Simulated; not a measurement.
# Te2W monolayer (2H) under uniaxial strain along the armchair direction, normal to a, with the width clamped, part 2 of 3

Wanted: the shifts of the zone-centre modes of Te2W monolayer (2H) with strain.

DFT PBEsol, scalar-relativistic, plane waves, PAW; PAW set soft_1.

So far: Starting point; Bringing the structure to rest.

**3. Tight relaxation**

Phonons need small forces and stress, so the relaxation is finished with tight tolerances on 9×9×1 k points.

Contents of input.yaml:

```yaml
crystal:
  lattice:
    - [3.4953824716, 0.0, 0.0]
    - [-1.7476912358, 3.0270900164, 0.0]
    - [0.0, 0.0, 31.0]
  atoms:
    - { symbol: W, position: [0.3333333333, 0.6666666667, 0.3225806452] }
    - { symbol: Te, position: [0.6666666667, 0.3333333333, 0.3809922086] }
    - { symbol: Te, position: [0.6666666667, 0.3333333333, 0.2641690817] }
  periodic: [true, true, false]
kpoints:
  mp_grid: { grid: [9, 9, 1] }
hamiltonian:
  xc: pbesol
  pseudopotentials: { kind: paw, paw: { folder: soft_1 }, xc_functional: pbe }
scf:
  occupations: { method: fixed }
output:
  forces: true
  stress: true
  eigenvalues: true
  write_density: true
  write_potential: true
  elf: true
  volumetric_format: npy
relax:
  adjacent_minimum: "off"
  f_tol: 0.001
  max_steps: 60
  cell: { stress_2d_tol: 0.002 }
```

Started as:

```
> dft run input.yaml --threads 4 --pin off --max-ram 16384MiB --backend cpu --events-out ev --progress --plain --runs-dir out
```

Numbers of over 12 decimals in the logs are rounded to 6 here.

Log:

```text
[...]
Crystal: 3 atoms, lattice volume = 328.006 Å³
Basis set: ecut = 420 eV, 6373 PW (Γ), exchange–correlation on 48×48×432 points (8 copies of the dense FFT grid, shifted against one another)
Bands: 28, of which v1, the nominal top of the filled ones, is band 23 counted from 1 (22 counted from 0)
Symmetry: 12 space group operations
[...]
k-points: 12 of 81 (time reversal used)
[...]
° read free of the cell's end (the report's vacuum.weakly_bound_levels)
--- Relaxed structure (3 steps of the walk, 3 accepted, 1 SCFs on fresh bases) ---
[...]
cell:  # Å, volume = 327.9833 Å³
    - [3.495262, 0, 0]
    - [-1.747631, 3.026985, 0]
    - [0, 0, 31.0]
  atoms:
    - { symbol: W, position: [0.333333, 0.666667, 0.322581] }
    - { symbol: Te, position: [0.666667, 0.333333, 0.380994] }
    - { symbol: Te, position: [0.666667, 0.333333, 0.264167] }
[key lines of the parts left out:]
SCF converged after 10 iterations
Free energy (F): -24060.970579 eV
Fermi energy:    -4.746128 eV
P = ½ c Tr σ = 0.0000 N/m
```

The job ended after 15 s (4 threads of Arm Neoverse V2, shared host; peak memory 0.62 GiB; 57 s of CPU time).

Little changed from the start: no atom moved by 0.005 Å and no cell edge by 0.1 %.

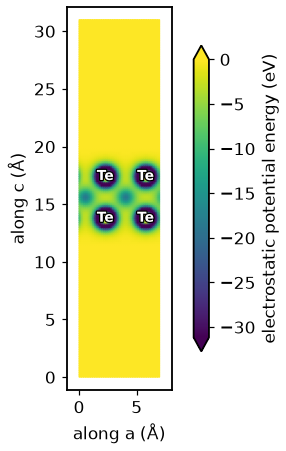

Electrostatic potential energy in the ac plane at fractional y = 0.333, with atoms of Te within 0.2 Å of it. With pseudopotentials it is smooth inside the atoms' cores, unlike the true potential.

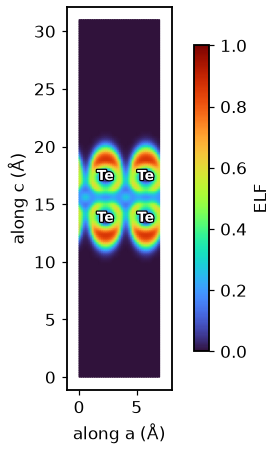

ELF in the ac plane at fractional y = 0.333, with atoms of Te within 0.2 Å of it. It is the smooth field of the valence electrons, not physical close to the nuclei.

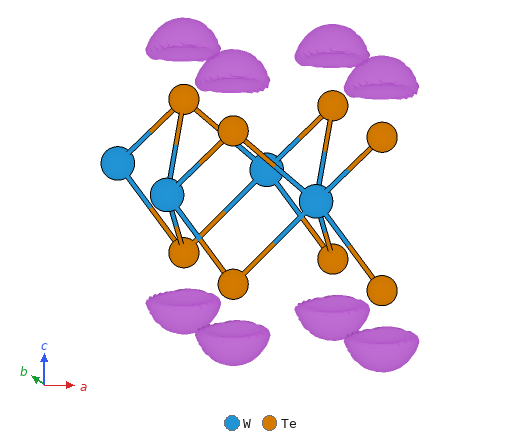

Surface of ELF = 0.78. 2×2×1 cells are drawn.

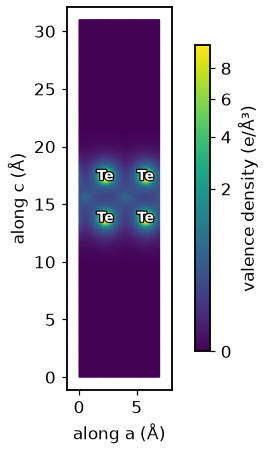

Valence density in the ac plane at fractional y = 0.333, with atoms of Te within 0.2 Å of it. It is the smooth field of the valence electrons, not physical close to the nuclei. The colour scale is stretched toward low values.

The largest force component left is 0.0091 meV/Å, within the tolerances set.

**4. Modes at rest**

Phonons follow from the second derivative of the energy, found here by linear response.

The modes at rest are the reference of the series.

input.yaml, the sections that differ from step 3:

```yaml
crystal:
  lattice:
    - [3.4952615932, 0.0, 0.0]
    - [-1.7476307966, 3.0269853326, 0.0]
    - [0.0, 0.0, 31.0]
  atoms:
    - { symbol: W, position: [0.3333333333, 0.6666666667, 0.3225806452] }
    - { symbol: Te, position: [0.6666666667, 0.3333333333, 0.3809943546] }
    - { symbol: Te, position: [0.6666666667, 0.3333333333, 0.2641669358] }
  periodic: [true, true, false]
output:
  eigenvalues: true
phonons:
  method: dfpt
# kpoints, hamiltonian, scf: as in step 3
# relax: removed
```

Log:

```text
Warning: crystal.symmetry: narrowed to the stabiliser of the run's FFT grids — unitary ops 12 → 6. A phonons.method: dfpt run fills in the rows of the dynamical matrix that it does not solve by its symmetry operations, which is exact only for operations that map its FFT grids onto themselves: filled in by any other, the frequencies could depend on the order in which like atoms are typed, or, by more than the grids' own error, on where the crystal sits among the grids' points. Excluded: 6 operations. The run can therefore solve more perturbations, solve them on more k-points, or both, and cost more. [rest of the remark cut]
[...]
Crystal: 3 atoms, lattice volume = 327.983 Å³
Basis set: ecut = 420 eV, 6373 PW (Γ), exchange–correlation on 48×48×432 points (8 copies of the dense FFT grid, shifted against one another)
Bands: 28, of which v1, the nominal top of the filled ones, is band 23 counted from 1 (22 counted from 0)
Symmetry: 12 space group operations
k-points: 25 of 81 (irreducible under 2 space group operations, time reversal used)
[...]
SCF iter   1: F=—  HF=-24061.469732 eV  |F-HF|=—  |Δ(HF+E_count)|=         —  Δρ=1.45e-2  dr2=2.77e0  ethr=3.10e-3  ⟨swp⟩=7.2  Hψ=3618  notcnv=0  defer=69
[...]
SCF iter  12: F=-24060.970579 eV  HF=-24060.970579 eV  |F-HF|=5.46e-11  |Δ(HF+E_count)|=  1.24e-10  Δρ=4.93e-8  dr2=1.01e-11  ethr=1.00e-12  ⟨swp⟩=28.1  Hψ=7905  notcnv=0
SCF 1 converged in 12 iterations: F = -24060.970579 eV  dr2 = 1.01e-11
[...]
DFPT response loops at Γ: preconditioner auto → none (the input reference at scf.mixing.eps_inf says where Resta's filter doesn't serve); β = 0.50; Broyden in place of MSR1
SCF converged after 12 iterations
Free energy (F): -24060.970579 eV
[...]
Internal energy: -24060.970579 eV  (E = F + TS)
E sigma→0 (E₀):  -24060.970579 eV
Fermi energy:    -4.746129 eV
[...]
--- Band table (eV; the first three rows and the last of 25) ---
  k-point 0: bands = [... 19 lower, -6.5362, -5.5870, -5.5870, -5.3713, -1.4818 (-1.4818°), -1.4818 (-1.4818°), -1.1913, -1.1913, ... 1 higher]
  k-point 1: bands = [... 19 lower, -6.3796, -5.8465, -5.6206, -5.3823, -2.1388, -2.0548, -1.5550 (-1.5550°), -1.2827, ... 1 higher]
  k-point 2: bands = [... 19 lower, -6.3901, -6.0461, -5.9659, -5.6049, -3.0571, -2.3164, -2.2323, -0.9367, ... 1 higher]
  k-point 24: bands = [... 19 lower, -7.8395, -7.3161, -6.1752, -5.2101, -3.3038, -2.6536, -2.4127, -0.7678, ... 1 higher]
  ° read free of the cell's end (the report's vacuum.weakly_bound_levels)
--- Phonons (Γ-DFPT): 6 representative perturbations + reference, on 25 of 81 k-points (Σ response iterations 24) ---
  ASR residual: 1.686e-4 → 0.000e0 eV/Å²; symmetrization residual: 3.607e-5 eV/Å²
  The last average, over the group as it would stand without the narrowing to the FFT grids, took up to 1.425e-5 eV/Å² of the zone centre's force constants
  ASR residual per site (eV/Å²): 1.69e-4 3.07e-5 9.59e-6
  Γ frequencies (cm⁻¹): 0.00 0.00 0.00 122.05 122.05 178.86 198.26 198.26 247.33
  non-analytic LO–TO correction: not included (Born effective charges unavailable; polar crystals: no LO–TO splitting at Γ)
```

Elapsed: 44 s, on 4 threads; peak memory 1.2 GiB; 2.8 min of CPU time.

In the SCF lines HF is the Harris–Foulkes energy and dr2 the Hartree energy of the density residual, in eV; the loop may stop once dr2 is under the threshold and the program's other checks hold. Hψ counts applications of the Hamiltonian.

This step gave:

| Item | Value |
| --- | --- |
| sum-rule residual before enforcement | 1.69e-4 eV/Å² |
| point group | -6m2 |
| highest optical mode at the zone centre (no LO-TO term) | 247.3 cm⁻¹ |
| lowest optical zone-centre mode | 122.0 cm⁻¹ |

Without the LO-TO term. Patterns of degenerate modes are one choice out of their space. The modes at Γ (shares of kinetic energy by element, %):

| mode | frequency (cm⁻¹) | symmetry | W % | Te % |
| --- | --- | --- | --- | --- |
| 1 | 0.0 | acoustic | 42 | 58 |
| 2 | 0.0 | acoustic | 42 | 58 |
| 3 | 0.0 | acoustic | 42 | 58 |
| 4 | 122.0 | E'' | 0 | 100 |
| 5 | 122.0 | E'' | 0 | 100 |
| 6 | 178.9 | A1' | 0 | 100 |
| 7 | 198.3 | E' | 58 | 42 |
| 8 | 198.3 | E' | 58 | 42 |
| 9 | 247.3 | A2'' | 58 | 42 |

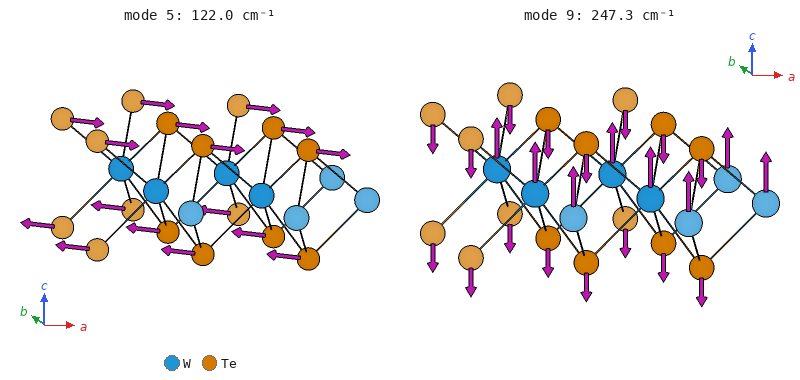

Displacement patterns of modes 5 and 9 at Γ; arrows are exaggerated. 2×2×1 cells are drawn. Some periodic images of atoms are drawn too.

Before it was imposed, the acoustic sum rule was missed by 1.7e-4 eV/Å². Small misses are needed for a sound result but don't prove that mesh and cutoff are converged. The lowest optical mode is real, 122 cm⁻¹.

**5. Relaxation of a member: uniaxial strain of +5 % along the armchair direction, normal to a, with the width clamped**

The cell takes a uniaxial strain of +5 % along the armchair direction, normal to a, with the width clamped. The cell is held, and the atoms relax in it.

input.yaml, the sections that differ from step 4:

```yaml
crystal:
  lattice:
    - [3.4952615932, 0.0, 0.0]
    - [-1.7476307966, 3.1783345991, 0.0]
    - [0.0, 0.0, 31.0]
  atoms:
    - { symbol: W, position: [0.3353388296, 0.6706776592, 0.3225806452] }
    - { symbol: Te, position: [0.6656639185, 0.3313278371, 0.3800799523] }
    - { symbol: Te, position: [0.6656639185, 0.3313278371, 0.2650813381] }
  periodic: [true, true, false]
scf:
  occupations: { method: gaussian, width: 0.02 }
output:
  forces: true
  stress: true
  eigenvalues: true
relax:
  adjacent_minimum: "off"
  f_tol: 0.001
  max_steps: 60
# kpoints, hamiltonian: as in step 4
# phonons: removed
```

Log:

```text
[...]
--- Relaxed structure (4 steps of the walk, 3 accepted, 0 SCFs on fresh bases) ---
  F+E_penalty+E_count = -24060.89879248 eV   max|allowed force component| = 7.714e-4 eV/Å
  cell:  # Å, volume = 344.3824 Å³
    - [3.4952615932, 0.0, 0.0]
    - [-1.7476307966, 3.1783345991, 0.0]
    - [0.0, 0.0, 31.0]
  atoms:
    - { symbol: W, position: [0.335778, 0.671555, 0.3225806452] }
    - { symbol: Te, position: [0.665444, 0.330889, 0.379855] }
    - { symbol: Te, position: [0.665444, 0.330889, 0.265306] }
[key lines of the parts left out:]
SCF converged after 6 iterations
Free energy (F): -24060.898792 eV
Fermi energy:    -4.371257 eV
P = ½ c Tr σ = -2.3826 N/m
```

Wall time 26 s (4 threads); peak memory 0.71 GiB.

The steps of the relaxation:

| step | energy less that of the first step (eV) | largest force component (eV/Å) |
| --- | --- | --- |
| 1 | 0.0000 | 0.1006 |
| 2 | 0.0069 | 0.3331 |
| 3 | -0.0008 | 0.0043 |
| 4 | -0.0008 | 0.0008 |

Relaxation step 2 was tried and not accepted.

Forces are held to the 4 operations that the run works with; a distortion that breaks them can't arise in this run.

The relaxed structure:

```xyz
3
Lattice="3.4953 0.0000 0.0000 -1.7476 3.1783 0.0000 0.0000 0.0000 31.0000" Properties=species:S:1:pos:R:3
W     0.0000    2.1344   10.0000
Te    1.7476    1.0517   11.7755
Te    1.7476    1.0517    8.2245
```

This step gave:

```
gap on the k-mesh : 0.9340 eV
area per atom     : 3.703 Å²
```

The largest force component left is 0.77 meV/Å.

**6. Zone-centre modes of the member: uniaxial strain of +5 % along the armchair direction, normal to a, with the width clamped**

The zone-centre modes follow for uniaxial strain of +5 % along the armchair direction, normal to a, with the width clamped.

input.yaml, the sections that differ from step 5:

```yaml
crystal:
  lattice:
    - [3.4952615932, 0.0, 0.0]
    - [-1.7476307966, 3.1783345991, 0.0]
    - [0.0, 0.0, 31.0]
  atoms:
    - { symbol: W, position: [0.3357777309, 0.6715554618, 0.3225806452] }
    - { symbol: Te, position: [0.6654444679, 0.3308889358, 0.3798551446] }
    - { symbol: Te, position: [0.6654444679, 0.3308889358, 0.2653061458] }
  periodic: [true, true, false]
scf:
  occupations: { method: fixed }
output:
  eigenvalues: true
phonons:
  method: dfpt
# kpoints, hamiltonian: as in step 5
# relax: removed
```

Log:

```text
[...]
Crystal: 3 atoms, lattice volume = 344.382 Å³
Basis set: ecut = 420 eV, 6657 PW (Γ), exchange–correlation on 60×60×432 points (8 copies of the dense FFT grid, shifted against one another)
Bands: 28, of which v1, the nominal top of the filled ones, is band 23 counted from 1 (22 counted from 0)
Symmetry: 4 space group operations
k-points: 25 of 81 (irreducible under 2 space group operations, time reversal used)
[...]
SCF iter   1: F=—  HF=-24061.321052 eV  |F-HF|=—  |Δ(HF+E_count)|=         —  Δρ=1.39e-2  dr2=2.16e0  ethr=3.10e-3  ⟨swp⟩=7.1  Hψ=3614  notcnv=0  defer=72
[...]
SCF iter  11: F=-24060.898792 eV  HF=-24060.898792 eV  |F-HF|=1.49e-10  |Δ(HF+E_count)|=  5.02e-10  Δρ=6.19e-8  dr2=1.20e-11  ethr=1.00e-12  ⟨swp⟩=27.6  Hψ=7782  notcnv=0
SCF 1 converged in 11 iterations: F = -24060.898792 eV  dr2 = 1.20e-11
[...]
SCF converged after 11 iterations
Free energy (F): -24060.898792 eV
[...]
Internal energy: -24060.898792 eV  (E = F + TS)
E sigma→0 (E₀):  -24060.898792 eV
Fermi energy:    -4.838238 eV
[...]
--- Band table (eV; the first three rows and the last of 25) ---
  k-point 0: bands = [... 19 lower, -6.5571, -5.9956, -5.6609, -5.2009, -1.9665 (-1.9665°), -1.7861 (-1.7861°), -1.6538 (-1.6538°), -1.2472, ... 1 higher]
  k-point 1: bands = [... 19 lower, -6.4190, -5.8737, -5.8698, -5.2786, -2.5530, -2.3763, -1.5623 (-1.5623°), -1.4552, ... 1 higher]
  k-point 2: bands = [... 19 lower, -6.3268, -6.0859, -6.0422, -5.6336, -3.1900, -2.4770, -2.2028, -1.0687, ... 1 higher]
  k-point 24: bands = [... 19 lower, -7.8096, -7.2275, -6.0495, -5.4769, -3.3639, -2.7201, -2.5723, -0.8305, ... 1 higher]
  ° read free of the cell's end (the report's vacuum.weakly_bound_levels)
[...]
ASR residual: 2.942e-5 → 0.000e0 eV/Å²; symmetrization residual: 8.520e-6 eV/Å²
[...]
ASR residual per site (eV/Å²): 2.94e-5 1.56e-5 1.68e-5
  Γ frequencies (cm⁻¹): 0.00 0.00 0.00 119.55 121.61 177.06 193.72 197.53 242.49
[...]
```

The job ended after 62 s (4 threads; peak memory 1.3 GiB; 3.9 min of CPU time).

This step gave:

| Quantity | Value |
| --- | --- |
| sum-rule residual before enforcement | 2.94e-5 eV/Å² |
| point group | mm2 |
| highest optical mode at the zone centre (no LO-TO term) | 242.5 cm⁻¹ |
| lowest optical zone-centre mode | 119.5 cm⁻¹ |

Without the LO-TO term. Patterns of degenerate modes are one choice out of their space. The modes at Γ (shares of kinetic energy by element, %):

| mode | frequency (cm⁻¹) | symmetry | W % | Te % |
| --- | --- | --- | --- | --- |
| 1 | 0.0 | acoustic | 42 | 58 |
| 2 | 0.0 | acoustic | 42 | 58 |
| 3 | 0.0 | acoustic | 42 | 58 |
| 4 | 119.5 | B1 | 0 | 100 |
| 5 | 121.6 | A2 | 0 | 100 |
| 6 | 177.1 | A1 | 4 | 96 |
| 7 | 193.7 | A1 | 54 | 46 |
| 8 | 197.5 | B2 | 58 | 42 |
| 9 | 242.5 | B1 | 58 | 42 |

The lowest optical mode is real, 120 cm⁻¹, and the highest lies at 242.5 cm⁻¹.

**7. Relaxation of a member: uniaxial strain of -3 % along the armchair direction, normal to a, with the width clamped**

The cell takes a uniaxial strain of -3 % along the armchair direction, normal to a, with the width clamped. The cell is held, and the atoms relax in it.

input.yaml, the sections that differ from step 6:

```yaml
crystal:
  lattice:
    - [3.4952615932, 0.0, 0.0]
    - [-1.7476307966, 2.9361757727, 0.0]
    - [0.0, 0.0, 31.0]
  atoms:
    - { symbol: W, position: [0.3321731242, 0.6643462485, 0.3225806452] }
    - { symbol: Te, position: [0.6672467712, 0.3344935424, 0.3814576753] }
    - { symbol: Te, position: [0.6672467712, 0.3344935424, 0.2637036151] }
  periodic: [true, true, false]
scf:
  occupations: { method: gaussian, width: 0.02 }
output:
  forces: true
  stress: true
  eigenvalues: true
relax:
  adjacent_minimum: "off"
  f_tol: 0.001
  max_steps: 60
# kpoints, hamiltonian: as in step 6
# phonons: removed
```

Log:

```text
[...]
Crystal: 3 atoms, lattice volume = 318.144 Å³
Basis set: ecut = 420 eV, 6203 PW (Γ), exchange–correlation on 48×48×432 points (8 copies of the dense FFT grid, shifted against one another)
Bands: 28, of which v1, the nominal top of the filled ones, is band 23 counted from 1 (22 counted from 0)
Symmetry: 4 space group operations
[...]
--- Relaxed structure (4 steps of the walk, 3 accepted, 0 SCFs on fresh bases) ---
  F+E_penalty+E_count = -24060.93923485 eV   max|allowed force component| = 1.695e-4 eV/Å
  cell:  # Å, volume = 318.1438 Å³
    - [3.4952615932, 0.0, 0.0]
    - [-1.7476307966, 2.9361757727, 0.0]
    - [0.0, 0.0, 31.0]
  atoms:
    - { symbol: W, position: [0.331549, 0.663097, 0.3225806452] }
    - { symbol: Te, position: [0.667559, 0.335118, 0.381690] }
    - { symbol: Te, position: [0.667559, 0.335118, 0.263471] }
[key lines of the parts left out:]
SCF converged after 4 iterations
Free energy (F): -24060.939235 eV
Fermi energy:    -4.028235 eV
P = ½ c Tr σ = 1.8939 N/m
```

Elapsed: 23 s, on 4 threads; peak memory 0.69 GiB; 87 s of CPU time.

[end of part 2 of 3]

[Logs are printed without paths, hosts, clocks, repeated set-up lines and the standing remarks that a program may print on its own settings, such as how far it seeks lower states.]

[Hosts, paths, dates, database ids (printed as entryN), source tags and the programs' standing remarks are cut or masked in the printed files.]
